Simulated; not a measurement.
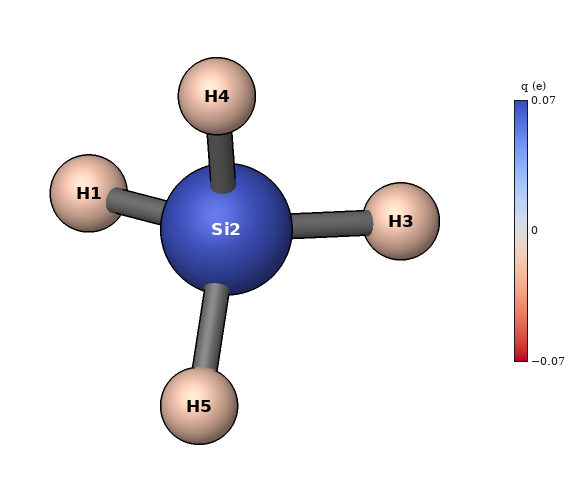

Atoms are coloured by their Mulliken charges. The computed structure is the end point of a PBE0-D4/def2-TZVP optimisation. Level of theory: RKS PBE0-D4/def2-TZVP.

List the Mulliken charges.

```json
{"atom": "H1", "value (e)": "−0.02"}
{"atom": "Si2", "value (e)": "0.07"}
{"atom": "H3", "value (e)": "−0.02"}
{"atom": "H4", "value (e)": "−0.02"}
{"atom": "H5", "value (e)": "−0.02"}
```

Mulliken values depend strongly on the basis set and can even reverse the polarity of a bond.

The PBE0-D4/def2-TZVP relaxation behind this (5 atoms in its input) took 2.1 s on 4 threads of Intel Xeon at 2.5 GHz. The host was shared, and the program was a development build.
